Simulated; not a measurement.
## Electronic structure of C₂H₇N in real space

```yaml
atoms:
  - { symbol: N, position_ang: [-1.3696, -0.1716, -0.0257] }
  - { symbol: C, position_ang: [0.0120, -0.4306, 0.3520] }
  - { symbol: H, position_ang: [0.3906, -1.4034, -0.0006] }
  - { symbol: H, position_ang: [0.0585, -0.4570, 1.4452] }
  - { symbol: C, position_ang: [0.9153, 0.6707, -0.1621] }
  - { symbol: H, position_ang: [1.9501, 0.5067, 0.1464] }
  - { symbol: H, position_ang: [0.8983, 0.7114, -1.2557] }
  - { symbol: H, position_ang: [0.5865, 1.6415, 0.2143] }
  - { symbol: H, position_ang: [-1.4612, -0.1671, -1.0349] }
  - { symbol: H, position_ang: [-1.9803, -0.9006, 0.3210] }
```

The reactant side of a reaction path; geometry: PBE0-D4/def2-TZVP.

These are results of an electronic-structure code, RKS PBE0-D4/def2-TZVPP, not measurements.

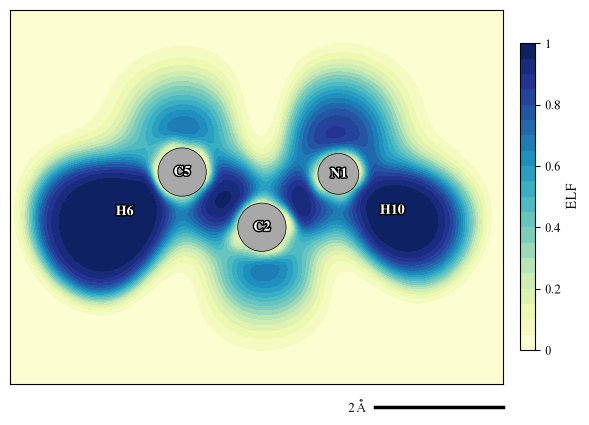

Figure 1. Electron localisation function on the plane of atoms N1, C2 and C5. Grey discs cover the atomic cores.

Describe what can be read from this map.

Answer. Atoms in the plane: N, C and H.
C–N (1.46 Å): the ELF peaks at about 0.90 between the atoms, as expected for a shared electron pair.
C–C (1.51 Å): the ELF peaks at about 0.95 between the atoms; a covalent bond.
N–H (1.01 Å): the ELF climbs to about 1 towards the hydrogen, as it does in any bond to H (a covalent bond by its length).
C–H (1.09 Å): the ELF climbs to about 1 towards the hydrogen (a covalent bond by its length).

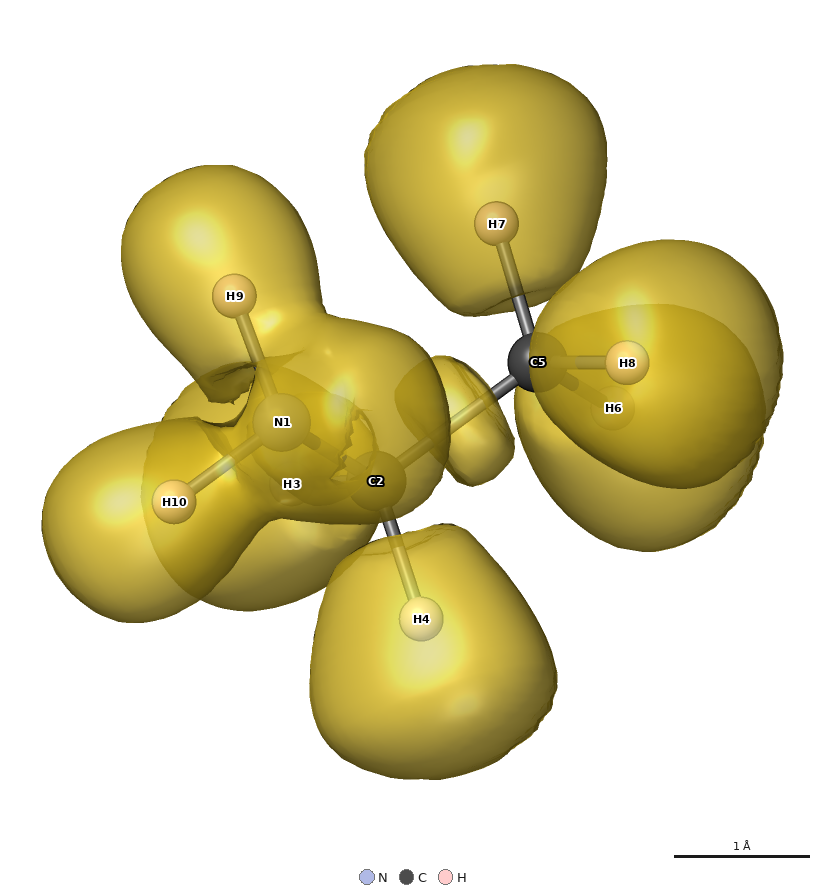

Figure 2. Isosurface of the electron localisation function at 0.75 (yellow), seen at a tilt. Core shells and regions of very low density are left out.

Where are the electrons localised?

Answer. At this value the surface marks out one region between bonded C–C atoms (shared pairs), five regions around hydrogen nuclei and one joined region spread over several atoms (H, N), in which their bonds and any lone pairs are merged.

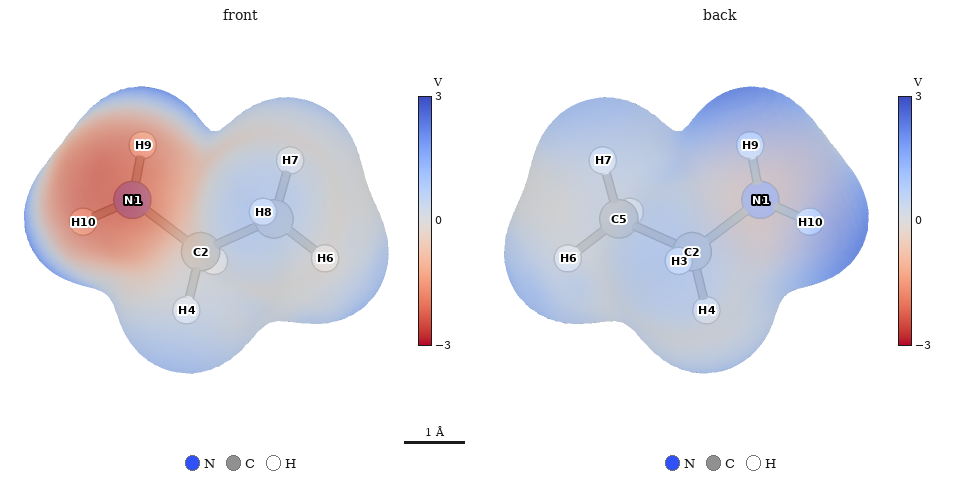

Figure 3. The molecular electrostatic potential painted on the density surface at 0.004 e/bohr³, seen from the front and from behind; the colour scale runs from red (negative) to blue (positive).

Where is the surface potential most negative and most positive?

Answer. The most negative region (about −2.2 V, or −51 kcal/mol for a unit charge) lies over N1, the most positive (about +2.0 V, or +46 kcal/mol for a unit charge) over H9 and H10. N1 is a likely acceptor of a hydrogen bond.

The PBE0-D4/def2-TZVPP run behind this (10 atoms in its input) took 2.8 s (wall time) on 2 threads of Arm Neoverse V1. Command: `dft run in.yaml --threads 2 --pin off --events-out ev --progress --plain --max-ram 4352MiB`. The host was shared with other jobs. The program was a development build.
